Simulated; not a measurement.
# NiSn3: magnetic states, part 2 of 3

The task, for NiSn3: relax the cell, then find which magnetic order is lowest, then follow the energy without spin against volume.

DFT PBEsol, scalar-relativistic, plane waves, PAW.

## Step 4: Relaxing cell and atoms

input.yaml

```yaml
crystal:
  lattice:
    - [0.0, 3.5095023439, 3.5095023439]
    - [3.5095023439, 0.0, 3.5095023439]
    - [3.5095023439, 3.5095023439, 0.0]
  atoms:
    - { symbol: Sn, position: [0.25, 0.25, 0.25] }
    - { symbol: Sn, position: [0.75, 0.75, 0.75] }
    - { symbol: Sn, position: [0.5, 0.5, 0.5] }
    - { symbol: Ni, position: [0.0, 0.0, 0.0] }
basis:
  ecutwfc: 420
kpoints:
  mp_grid: { grid: [10, 10, 10] }
hamiltonian:
  xc: pbesol
scf:
  occupations: { method: gaussian, width: 0.1 }
output:
  forces: true
  stress: true
  eigenvalues: true
  write_density: true
  write_potential: true
  elf: true
  volumetric_format: npy
relax:
  adjacent_minimum: "off"
  f_tol: 0.01
  max_steps: 80
  cell: { stress_tol: 0.05 }
```

The run is started by

```sh
> dft run input.yaml --threads 1 --pin off --max-ram 2560MiB --backend cpu --events-out ev --progress --plain --runs-dir out
```

The log of the run:

```text
Warning: RAYON_NUM_THREADS=1 ignored (pool sized by the plan → 1); use --threads N
Engine: dft, aarch64-unknown-linux-gnu
Pseudopotentials: kind: paw
Pseudopotential: Sn, paw, valence charge 14, recommended cutoff 420 eV (normal), Sn.paw
Pseudopotential: Ni, paw, valence charge 18, recommended cutoff 420 eV (normal), Ni.paw
Functional definition: PBEsol
  exchange = pbesol_x
  correlation = pbesol_c
Crystal: 4 atoms, lattice volume = 86.450 Å³
Basis set: ecut = 420 eV, 1687 PW (Γ), exchange–correlation on 72×72×72 points (8 copies of the dense FFT grid, shifted against one another)
Bands: 36, of which v1, the nominal top of the filled ones, is band 30 counted from 1 (29 counted from 0)
Symmetry: 48 space group operations
Space group: Fm-3m (ITA 225), of the structure as read, at distance tolerance 4.4e-5 Å
k-points: 47 of 1000
Non-local potential: Sn, projectors of the file, l = 0: 2, l = 1: 2, l = 2: 2, l = 3: 2
Non-local potential: Ni, projectors of the file, l = 0: 3, l = 1: 2, l = 2: 3, l = 3: 1
PAW form: soft (Blöchl's): semilocal exchange-correlation on the pseudo side does not see the compensation charge
PAW frozen core: Sn, regenerated for the run's functional, and the local potential with it (the file was generated under x = pbe(κ = 0.804, μ = 0.2195149727645171), c = pbe(β = 0.06672455060314922))
PAW frozen core: Ni, regenerated for the run's functional, and the local potential with it (the file was generated under x = pbe(κ = 0.804, μ = 0.2195149727645171), c = pbe(β = 0.06672455060314922))
PAW one-centre angular grid: Sn, 590 points (default); XC on 64 Gauss nodes
PAW one-centre angular grid: Ni, 590 points (default); XC on 64 Gauss nodes
Initial density: superposition of atomic densities (neutral atoms: chi_scale 0, normalization atom), corrected by the library's trained network
Initial wavefunctions: pseudopotential atomic-orbital guess
Functional: x = pbesol(κ = 0.804, μ = 0.12345679012345678), c = pbesol(β = 0.046)
SCF iter   1: F=—  HF=-23653.197847 eV  |F-HF|=—  |Δ(HF+E_count)|=         —  Δρ=1.74e-2  dr2=2.02e-1  ethr=1.77e-3  ⟨swp⟩=6.6  Hψ=7003  notcnv=0
preconditioner: auto → Kerker (q_TF=auto, 2.567 Å⁻¹)  [metal: Δε(μ)=0.067 eV  Ē_g=16.621 eV  σ=0.100 eV  W_gap=0.36  n_scr=26 (ndim 8)  ℏωp=28.8 eV  f_vac=0.000  D(μ)=2.27/eV (n_scr^D=14)]
SCF iter   2: F=—  HF=-23653.186456 eV  |F-HF|=—  |Δ(HF+E_count)|=   1.14e-2  Δρ=6.74e-3  dr2=3.52e-2  ethr=3.37e-4  ⟨swp⟩=1.9  Hψ=2185  notcnv=0  defer=8
SCF iter   3: F=—  HF=-23653.184343 eV  |F-HF|=—  |Δ(HF+E_count)|=   2.11e-3  Δρ=1.14e-3  dr2=1.70e-3  ethr=5.87e-5  ⟨swp⟩=1.0  Hψ=1640  notcnv=0  defer=8
SCF iter   4: F=—  HF=-23653.184246 eV  |F-HF|=—  |Δ(HF+E_count)|=   9.72e-5  Δρ=1.50e-4  dr2=2.94e-5  ethr=2.83e-6  ⟨swp⟩=1.6  Hψ=1697  notcnv=0  defer=8
SCF iter   5: F=—  HF=-23653.184244 eV  |F-HF|=—  |Δ(HF+E_count)|=   1.31e-6  Δρ=1.00e-4  dr2=1.28e-5  ethr=4.89e-8  ⟨swp⟩=2.4  Hψ=3042  notcnv=0  defer=8
SCF iter   6: F=—  HF=-23653.184242 eV  |F-HF|=—  |Δ(HF+E_count)|=   2.16e-6  Δρ=2.26e-5  dr2=6.53e-7  ethr=2.14e-8  ⟨swp⟩=2.3  Hψ=2844  notcnv=0  defer=8
SCF iter   7: F=-23653.184242 eV  HF=-23653.184242 eV  |F-HF|=2.25e-9  |Δ(HF+E_count)|=   5.83e-8  Δρ=3.70e-6  dr2=1.06e-8  ethr=1.67e-10  ⟨swp⟩=12.6  Hψ=12692  notcnv=0
SCF 1 converged in 7 iterations: F = -23653.184242 eV  dr2 = 1.06e-8
relax step   1: F+E_penalty+E_count = -23653.18424207 eV  Δ(F+E_penalty+E_count) = +0.000e0 eV  max|allowed force component| = 1.966e-17 eV/Å  Δτ_max = 0.0000 Å  P = -0.306 GPa  Ω = 86.450 Å³  (7 SCF iters, dr2 threshold 1.00e-7 eV, accepted)
Crystal: 4 atoms, lattice volume = 85.822 Å³
Initial density: handed on by an earlier stage of this run
Initial wavefunctions: those handed on with the density
iter 1 solved again at ethr=3.08e-6 eV; its pass at ethr=3.10e-3 eV (dr2=1.85e-3 eV) is discarded
SCF iter   1: F=—  HF=-23653.184725 eV  |F-HF|=—  |Δ(HF+E_count)|=         —  Δρ=1.35e-3  dr2=1.89e-3  ethr=3.08e-6  ⟨swp⟩=2.6  Hψ=7680  notcnv=0
preconditioner: auto → Kerker (q_TF=auto, 2.570 Å⁻¹)  [metal: Δε(μ)=0.046 eV  Ē_g=16.686 eV  σ=0.100 eV  W_gap=0.25  n_scr=26 (ndim 8)  ℏωp=28.9 eV  f_vac=0.000  D(μ)=2.29/eV (n_scr^D=14)]
SCF iter   2: F=—  HF=-23653.184631 eV  |F-HF|=—  |Δ(HF+E_count)|=   9.41e-5  Δρ=5.83e-4  dr2=4.82e-4  ethr=3.08e-6  ⟨swp⟩=1.0  Hψ=1692  notcnv=0
SCF iter   3: F=—  HF=-23653.184586 eV  |F-HF|=—  |Δ(HF+E_count)|=   4.49e-5  Δρ=1.58e-4  dr2=3.54e-5  ethr=8.03e-7  ⟨swp⟩=1.0  Hψ=1692  notcnv=0
SCF iter   4: F=—  HF=-23653.184573 eV  |F-HF|=—  |Δ(HF+E_count)|=   1.31e-5  Δρ=5.59e-5  dr2=2.03e-6  ethr=5.90e-8  ⟨swp⟩=1.4  Hψ=1715  notcnv=0
iter 5 did not close the SCF: its close was put off for the readings that it lacked (scf_convergence_deferred on its scf_iter line)
SCF iter   5: F=-23653.184573 eV  HF=-23653.184573 eV  |F-HF|=4.66e-8  |Δ(HF+E_count)|=   2.61e-7  Δρ=9.13e-6  dr2=7.31e-8  ethr=3.38e-9  ⟨swp⟩=2.0  Hψ=2058  notcnv=0
SCF iter   6: F=-23653.184573 eV  HF=-23653.184573 eV  |F-HF|=9.75e-9  |Δ(HF+E_count)|=   6.31e-9  Δρ=3.29e-6  dr2=7.84e-9  ethr=1.22e-10  ⟨swp⟩=6.5  Hψ=10701  notcnv=0
SCF 2 converged in 6 iterations: F = -23653.184573 eV  dr2 = 7.84e-9
relax step   2: F+E_penalty+E_count = -23653.18457286 eV  Δ(F+E_penalty+E_count) = -3.308e-4 eV  max|allowed force component| = 1.712e-16 eV/Å  Δτ_max = 0.0000 Å  P = +0.228 GPa  Ω = 85.822 Å³  energy of the carried Pulay correction = +1.697e-4 eV  (6 SCF iters, dr2 threshold 2.35e-7 eV, accepted)
Crystal: 4 atoms, lattice volume = 86.089 Å³
iter 1 solved again at ethr=5.84e-7 eV; its pass at ethr=3.10e-3 eV (dr2=3.51e-4 eV) is discarded
SCF iter   1: F=—  HF=-23653.184718 eV  |F-HF|=—  |Δ(HF+E_count)|=         —  Δρ=5.83e-4  dr2=3.51e-4  ethr=5.84e-7  ⟨swp⟩=2.9  Hψ=7750  notcnv=0
preconditioner: auto → Kerker (q_TF=auto, 2.569 Å⁻¹)  [metal: Δε(μ)=0.049 eV  Ē_g=16.678 eV  σ=0.100 eV  W_gap=0.26  n_scr=26 (ndim 8)  ℏωp=28.9 eV  f_vac=0.000  D(μ)=2.28/eV (n_scr^D=14)]
SCF iter   2: F=—  HF=-23653.184710 eV  |F-HF|=—  |Δ(HF+E_count)|=   8.17e-6  Δρ=2.55e-4  dr2=9.05e-5  ethr=5.84e-7  ⟨swp⟩=1.0  Hψ=1692  notcnv=0
SCF iter   3: F=—  HF=-23653.184689 eV  |F-HF|=—  |Δ(HF+E_count)|=   2.07e-5  Δρ=6.13e-5  dr2=5.80e-6  ethr=1.51e-7  ⟨swp⟩=1.0  Hψ=1692  notcnv=0
SCF iter   4: F=—  HF=-23653.184688 eV  |F-HF|=—  |Δ(HF+E_count)|=   6.08e-7  Δρ=2.18e-5  dr2=3.19e-7  ethr=9.66e-9  ⟨swp⟩=1.4  Hψ=1725  notcnv=0
iter 5 did not close the SCF: its close was put off for the readings that it lacked (scf_convergence_deferred on its scf_iter line)
SCF iter   5: F=-23653.184688 eV  HF=-23653.184688 eV  |F-HF|=4.55e-9  |Δ(HF+E_count)|=   3.12e-8  Δρ=2.83e-6  dr2=7.89e-9  ethr=5.32e-10  ⟨swp⟩=2.0  Hψ=2016  notcnv=0
SCF iter   6: F=-23653.184688 eV  HF=-23653.184688 eV  |F-HF|=1.45e-9  |Δ(HF+E_count)|=  4.73e-10  Δρ=1.40e-6  dr2=1.35e-9  ethr=1.31e-11  ⟨swp⟩=5.9  Hψ=10283  notcnv=0
SCF 3 converged in 6 iterations: F = -23653.184688 eV  dr2 = 1.35e-9
relax step   3: F+E_penalty+E_count = -23653.18468837 eV  Δ(F+E_penalty+E_count) = -1.155e-4 eV  max|allowed force component| = 1.006e-16 eV/Å  Δτ_max = 0.0000 Å  P = -0.002 GPa  Ω = 86.089 Å³  energy of the carried Pulay correction = +9.745e-5 eV  (6 SCF iters, dr2 threshold 1.30e-7 eV, accepted)
Initial wavefunctions: pseudopotential atomic-orbital guess (no wavefunctions were taken with the density)
iter 1 solved again at ethr=3.82e-8 eV; its pass at ethr=3.10e-3 eV (dr2=2.29e-5 eV) is discarded
SCF iter   1: F=—  HF=-23653.184598 eV  |F-HF|=—  |Δ(HF+E_count)|=         —  Δρ=5.63e-6  dr2=6.20e-9  ethr=3.82e-8  ⟨swp⟩=3.6  Hψ=11975  notcnv=0
preconditioner: auto → Kerker (q_TF=auto, 2.569 Å⁻¹)  [metal: Δε(μ)=0.048 eV  Ē_g=16.677 eV  σ=0.100 eV  W_gap=0.26  n_scr=26 (ndim 8)  ℏωp=28.9 eV  f_vac=0.000  D(μ)=2.29/eV (n_scr^D=14)]
SCF iter   2: F=—  HF=-23653.184594 eV  |F-HF|=—  |Δ(HF+E_count)|=   3.86e-6  Δρ=2.48e-6  dr2=1.31e-9  ethr=1.03e-11  ⟨swp⟩=3.1  Hψ=3445  notcnv=0
SCF iter   3: F=—  HF=-23653.184594 eV  |F-HF|=—  |Δ(HF+E_count)|=  5.31e-10  Δρ=8.43e-7  dr2=2.12e-10  ethr=2.19e-12  ⟨swp⟩=2.9  Hψ=3099  notcnv=0
iter 4 did not close the SCF: its close was put off for the readings that it lacked (scf_convergence_deferred on its scf_iter line)
SCF iter   4: F=-23653.184594 eV  HF=-23653.184594 eV  |F-HF|=7.28e-12  |Δ(HF+E_count)|=  9.46e-11  Δρ=1.45e-7  dr2=1.00e-11  ethr=1.00e-12  ⟨swp⟩=1.3  Hψ=1707  notcnv=0
iter 5 did not close the SCF: its close was put off for the readings that it lacked (scf_convergence_deferred on its scf_iter line)
SCF iter   5: F=-23653.184594 eV  HF=-23653.184594 eV  |F-HF|=0.00e0  |Δ(HF+E_count)|=    0.00e0  Δρ=9.65e-8  dr2=6.23e-12  ethr=1.00e-12  ⟨swp⟩=1.0  Hψ=1692  notcnv=0
iter 6 did not close the SCF: its close was put off for the readings that it lacked (scf_convergence_deferred on its scf_iter line)
SCF iter   6: F=-23653.184594 eV  HF=-23653.184594 eV  |F-HF|=3.64e-12  |Δ(HF+E_count)|=  3.64e-12  Δρ=1.03e-8  dr2=1.36e-13  ethr=1.00e-12  ⟨swp⟩=1.0  Hψ=1692  notcnv=0
iter 7 did not close the SCF: its close was put off for the readings that it lacked (scf_convergence_deferred on its scf_iter line)
SCF iter   7: F=-23653.184594 eV  HF=-23653.184594 eV  |F-HF|=0.00e0  |Δ(HF+E_count)|=    0.00e0  Δρ=6.07e-9  dr2=5.03e-14  ethr=1.00e-12  ⟨swp⟩=1.0  Hψ=1692  notcnv=0
SCF iter   8: F=-23653.184594 eV  HF=-23653.184594 eV  |F-HF|=3.64e-12  |Δ(HF+E_count)|=    0.00e0  Δρ=1.56e-9  dr2=2.76e-15  ethr=1.00e-12  ⟨swp⟩=3.0  Hψ=5441  notcnv=0
SCF 4 converged in 8 iterations: F = -23653.184594 eV  dr2 = 2.76e-15
relax step   4: F+E_penalty+E_count = -23653.18459450 eV  Δ(F+E_penalty+E_count) = +9.387e-5 eV  max|allowed force component| = 1.029e-16 eV/Å  Δτ_max = 0.0000 Å  P = -0.002 GPa  Ω = 86.089 Å³  stress off target by 1.59e-3 GPa  SCF on the basis re-selected at this cell (its energy is not comparable with the rows above)  (8 SCF iters)
basis re-selected at this cell: Δ(F+E_penalty+E_count) = +9.387e-5 eV, ΔP = +0.000 GPa vs the last step (what re-selecting the basis moved, of the pressure what is left beyond the Pulay correction that the steps carried, after the strain that the cell walked since its last selection, with what the two solves' SCF thresholds leave and, on support functions, any second-order correction that the steps lacked; it is no measure of the basis error at this ecutwfc). This SCF's stress stands 1.59e-3 GPa from its target on what of the cell is left free (relax.cell.stress_tol is 5.00e-2 GPa) and its largest allowed force component is 1.03e-16 eV/Å (relax.f_tol is 1.00e-2 eV/Å): within both
SCF converged after 8 iterations
Free energy (F): -23653.184594 eV
Harris-Foulkes:  -23653.184594 eV  (|F-HF|=3.64e-12)
Internal energy: -23653.173169 eV  (E = F + TS)
E sigma→0 (E₀):  -23653.178882 eV
Entropy (-TS):   -0.011425 eV (-2.856 meV/atom)
Fermi energy:    12.692511 eV
--- Per-component energies (eV) ---
  E_band       = -537.257892
  E_kinetic    = 846.725662
  E_local      = -6586.246303  (includes V_loc(G=0)·N_el)
  E_nonlocal   = 555.187610
  E_hartree    = 3323.497089
  E_xc         = -1222.836168
  E_vxc        = -400.443652  (∫ρ·V_xc dr)
  E_paw        = -13796.350508  (= ΣΔE_a)
  E_vpaw       = -1599.475838  (= ΣTr[D̂ρ^β])
  E_aug_tail   = 0.000449  (compensation charges beyond the density's cutoff)
  E_ewald      = -6774.202809
  E_core_change = 1.051808  (= ΣΔE_core)
  E_smearing   = -0.011425  (= −TS)
  E_closure    = 0.000000  (closes the sum)
  Σ components = -23653.184594   (vs F -23653.184594, Δ=0.00e0)
--- Forces (eV/Å), atoms counted from 1 ---
  atom   1  Sn    -0.00000000    -0.00000000    -0.00000000
  atom   2  Sn     0.00000000     0.00000000     0.00000000
  atom   3  Sn     0.00000000    -0.00000000     0.00000000
  atom   4  Ni     0.00000000    -0.00000000    -0.00000000
  max |Σ_I F_I| component: 3.24e-17 eV/Å
--- Stress (GPa, compression-positive) ---
       -0.001587      -0.000000      -0.000000
       -0.000000      -0.001587      -0.000000
       -0.000000       0.000000      -0.001587
  P = ⅓ Tr σ = -0.0016 GPa (-0.016 kbar)
--- Band table (eV; the first three rows and the last of 47) ---
  k-point 0: bands = ["-89.4751", "-50.0457", "-50.0457", "-50.0457", "-8.9589", "-8.9589", "-8.9589", "-8.9359", "-8.9359", "-8.7478", "-8.7478", "-8.7478", "-8.6857", "-8.6857", "-8.6113", "-8.6113", "-8.6019", "-8.6019", "-8.6019", "0.9627", "8.3833", "10.0532", "10.1165", "10.1165", "10.1165", "11.4607", "11.4607", "11.6559", "11.6559", "11.6559", "13.1280", "13.1280", "13.1280", "14.3344", "14.3344", "14.3344"]
  k-point 1: bands = ["-89.4751", "-50.0457", "-50.0457", "-50.0457", "-8.9622", "-8.9622", "-8.9604", "-8.9312", "-8.9312", "-8.7446", "-8.7446", "-8.7389", "-8.6859", "-8.6859", "-8.6181", "-8.6181", "-8.6096", "-8.5988", "-8.5988", "1.0569", "7.9494", "9.4119", "10.0587", "10.0587", "10.4561", "11.2384", "11.2384", "11.9195", "11.9195", "12.1099", "13.0929", "13.0929", "13.1393", "14.3377", "14.3377", "14.4001"]
  k-point 2: bands = ["-89.4751", "-50.0457", "-50.0457", "-50.0457", "-8.9708", "-8.9708", "-8.9622", "-8.9182", "-8.9182", "-8.7362", "-8.7362", "-8.7175", "-8.6869", "-8.6869", "-8.6313", "-8.6313", "-8.6306", "-8.5958", "-8.5958", "1.3382", "6.8989", "8.7660", "9.9055", "9.9055", "11.0963", "11.0963", "11.1870", "11.7826", "12.1495", "12.1495", "12.8437", "12.8437", "13.3971", "14.6771", "14.6771", "15.5839"]
  k-point 46: bands = ["-89.4751", "-50.0457", "-50.0457", "-50.0457", "-8.9987", "-8.9823", "-8.9612", "-8.8839", "-8.8573", "-8.7444", "-8.7262", "-8.7236", "-8.6962", "-8.6850", "-8.6613", "-8.6472", "-8.6342", "-8.6090", "-8.5689", "4.2815", "4.4010", "4.9965", "7.2626", "10.2054", "11.1000", "11.3564", "11.3999", "11.6889", "12.2160", "12.2893", "13.1908", "14.1859", "16.8353", "17.5399", "17.8529", "18.0001"]
--- Relaxed structure (3 steps of the walk, 3 accepted, 1 SCFs on fresh bases) ---
  F+E_penalty+E_count = -23653.18459450 eV   max|allowed force component| = 1.029e-16 eV/Å   (the final SCF, on the basis selected at the relaxed cell)
  cell:  # Å, volume = 86.0891 Å³
    - [-2.993531069326159e-34, 3.5046081507871967, 3.5046081507871967]
    - [3.5046081507871967, -2.928097336677158e-34, 3.5046081507871967]
    - [3.5046081507871967, 3.5046081507871967, -1.2084092755748965e-34]
  atoms:
    - { symbol: Sn, position: [0.25, 0.25, 0.25] }
    - { symbol: Sn, position: [0.7500000000000001, 0.7500000000000001, 0.7500000000000001] }
    - { symbol: Sn, position: [0.5, 0.5, 0.5] }
    - { symbol: Ni, position: [-8.110163139620728e-35, 8.896170139936393e-35, 3.9085984470242627e-35] }
```

Run time: 42 s. Hardware: 1 thread of Arm Neoverse V1, shared host; peak memory 0.44 GiB.

Step by step:

```csv
step,E - E(step 1) (eV/cell),largest force component (eV/Å),pressure (GPa),volume (Å³)
1,0.0000,0.0000,-0.31,86.45
2,-0.0003,0.0000,0.23,85.82
3,-0.0004,0.0000,0.00,86.09
4,-0.0004,0.0000,0.00,86.09
```

Step 1 is the start. Step 4 repeats the geometry before it on a plane-wave basis chosen anew for that cell, so its energy need not be comparable with the rows above.

Lengths and angles in the start's conventional setting:

|  | before | after | change |
| --- | --- | --- | --- |
| a (Å) | 7.019 | 7.009 | -0.1 % |
| b (Å) | 7.019 | 7.009 | -0.1 % |
| c (Å) | 7.019 | 7.009 | -0.1 % |
| volume (Å³/atom) | 21.61 | 21.52 | -0.4 % |
| shortest distance (Å) | 3.039 | 3.035 | -0.1 % |
| space group (0.01 Å) | Fm-3m | Fm-3m | same |

Forces and stress were held to the start's 48 operations: a distortion of lower symmetry was not tested.

Axes a, b and c in the maps are those of this run's conventional cell (a, b, c = 7.009, 7.009, 7.009 Å).

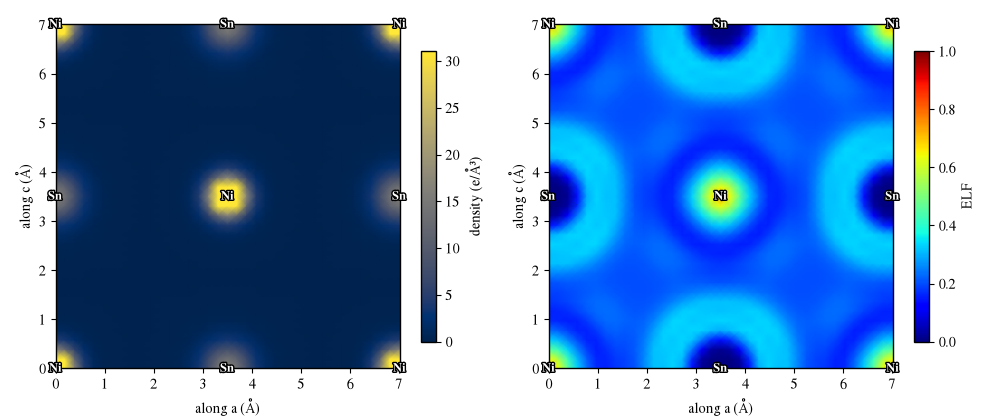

Density (left) and ELF (right) in a lattice plane of the grid's cell (edges 7.01 and 7.01 Å, at 0.000 of the third edge), which holds Sn and Ni. Only atoms in the plane are labelled; the density scale stops at 31.04 e/Å³. Both are smooth fields of the valence electrons: close to the nuclei they are not physical.

## Step 5: Magnetic start: large parallel starting moments

input.yaml

```yaml
crystal:
  lattice:
    - [0.0, 3.5046081508, 3.5046081508]
    - [3.5046081508, 0.0, 3.5046081508]
    - [3.5046081508, 3.5046081508, 0.0]
  atoms:
    - { symbol: Sn, position: [0.25, 0.25, 0.25] }
    - { symbol: Sn, position: [0.75, 0.75, 0.75] }
    - { symbol: Sn, position: [0.5, 0.5, 0.5] }
    - { symbol: Ni, position: [0.0, 0.0, 0.0], spin: 2.5 }
basis:
  ecutwfc: 420
kpoints:
  mp_grid: { grid: [10, 10, 10] }
hamiltonian:
  xc: pbesol
scf:
  occupations: { method: gaussian, width: 0.1 }
  lower_state_search: "off"
output:
  forces: true
  stress: true
  eigenvalues: true
  populations: true
magnetization:
  spin_polarized: true
```

The run is started by

```sh
> dft run input.yaml --threads 1 --pin off --max-ram 2560MiB --backend cpu --events-out ev --progress --plain --runs-dir out
```

The log of the run, cut to the lines that bear on the results:

```text
Warning: RAYON_NUM_THREADS=1 ignored (pool sized by the plan → 1); use --threads N
[...]
Pseudopotentials: kind: paw
Pseudopotential: Sn, paw, valence charge 14, recommended cutoff 420 eV (normal), Sn.paw
Pseudopotential: Ni, paw, valence charge 18, recommended cutoff 420 eV (normal), Ni.paw
Functional definition: PBEsol
[...]
Crystal: 4 atoms, lattice volume = 86.089 Å³
Basis set: ecut = 420 eV, 1687 PW (Γ), exchange–correlation on 72×72×72 points (8 copies of the dense FFT grid, shifted against one another)
[...]
WARN: the starting moments were not kept: the SCF closed with an absolute magnetisation of 1.0e-6 μB, where they sum to 2.5 μB in size (1 site). That is at most 0.1 of that sum. Measured as dr2_m measures the in/out step, that magnetisation stands 4.8e-14 eV from none, at or under the [...]
  atom   2  Sn     0.00000000     0.00000000     0.00000000
  atom   3  Sn     0.00000000     0.00000000     0.00000000
  atom   4  Ni    -0.00000000     0.00000000    -0.00000000
[...]
--- Stress (GPa, compression-positive) ---
       -0.001595       0.000000       0.000000
        0.000000      -0.001595       0.000000
        0.000000       0.000000      -0.001595
  P = ⅓ Tr σ = -0.0016 GPa (-0.016 kbar)
--- Band table (eV; the first three rows and the last of 94) ---
[...]
--- Löwdin populations: 4 sites ---
  site symbol       q [e]    m [muB]
     0     Sn     14.0509     0.0000
     1     Sn     14.0509     0.0000
     2     Sn     13.9892    -0.0000
     3     Ni     17.6092    -0.0000
  spilling = 0.004998 (of n_electrons = 60.000000)
```

Wall time 46 s (1 thread of Arm Neoverse V1, shared host); peak memory 0.51 GiB.

This run gives -5913.2947 eV/atom at zero smearing, pressure 0.00 GPa and no gap on the mesh. The moments have vanished. The log warns that the starting moments were lost.

## Step 6: Magnetic start: antiferromagnetic, doubled cell, propagation vector (0, 0, 1/2)

input.yaml

```yaml
crystal:
  lattice:
    - [0.0, 3.5046081508, 3.5046081508]
    - [3.5046081508, 0.0, 3.5046081508]
    - [7.0092163016, 7.0092163016, 0.0]
  atoms:
    - { symbol: Sn, position: [0.25, 0.25, 0.125] }
    - { symbol: Sn, position: [0.75, 0.75, 0.375] }
    - { symbol: Sn, position: [0.5, 0.5, 0.25] }
    - { symbol: Ni, position: [1.0, 0.0, 0.0], spin: 1.0 }
    - { symbol: Sn, position: [0.25, 0.25, 0.625] }
    - { symbol: Sn, position: [0.75, 0.75, 0.875] }
    - { symbol: Sn, position: [0.5, 0.5, 0.75] }
    - { symbol: Ni, position: [1.0, 0.0, 0.5], spin: -1.0 }
basis:
  ecutwfc: 420
kpoints:
  mp_grid: { grid: [10, 10, 5] }
hamiltonian:
  xc: pbesol
scf:
  occupations: { method: gaussian, width: 0.1 }
  lower_state_search: "off"
output:
  forces: true
  stress: true
  eigenvalues: true
  populations: true
magnetization:
  spin_polarized: true
```

The run is started by

```sh
> dft run input.yaml --threads 1 --pin off --max-ram 2560MiB --backend cpu --events-out ev --progress --plain --runs-dir out
```

The log of the run, cut to the lines that bear on the results:

```text
Warning: RAYON_NUM_THREADS=1 ignored (pool sized by the plan → 1); use --threads N
[...]
Pseudopotentials: kind: paw
Pseudopotential: Sn, paw, valence charge 14, recommended cutoff 420 eV (normal), Sn.paw
Pseudopotential: Ni, paw, valence charge 18, recommended cutoff 420 eV (normal), Ni.paw
Functional definition: PBEsol
[...]
Crystal: 8 atoms, lattice volume = 172.178 Å³
Basis set: ecut = 420 eV, 3381 PW (Γ), exchange–correlation on 72×72×144 points (8 copies of the dense FFT grid, shifted against one another)
[...]
WARN: the starting moments were not kept: the SCF closed with an absolute magnetisation of 4.3e-6 μB, where they sum to 2 μB in size (2 sites). That is at most 0.1 of that sum. Measured as dr2_m measures the in/out step, that magnetisation stands 1.0e-11 eV from none, at or under the [...]
--- Stress (GPa, compression-positive) ---
       -0.001611      -0.000000       0.000000
       -0.000000      -0.001611       0.000000
        0.000000       0.000000      -0.001611
  P = ⅓ Tr σ = -0.0016 GPa (-0.016 kbar)
--- Band table (eV; the first three rows and the last of 116) ---
[...]
--- Löwdin populations: 8 sites ---
  site symbol       q [e]    m [muB]
     0     Sn     14.0509     0.0000
     1     Sn     14.0509    -0.0000
     2     Sn     13.9892     0.0000
     3     Ni     17.6092    -0.0000
     4     Sn     14.0509    -0.0000
     5     Sn     14.0509     0.0000
     6     Sn     13.9892     0.0000
     7     Ni     17.6092     0.0000
  spilling = 0.004998 (of n_electrons = 120.000000)
```

Wall time 1.7 min (1 thread of Arm Neoverse V1, shared host); peak memory 1 GiB.

Result: -5913.2947 eV/atom at zero smearing, pressure 0.00 GPa and no gap on the mesh. The moments have vanished. The log warns that the starting moments were lost.

(Continued in part 3 of 3.)
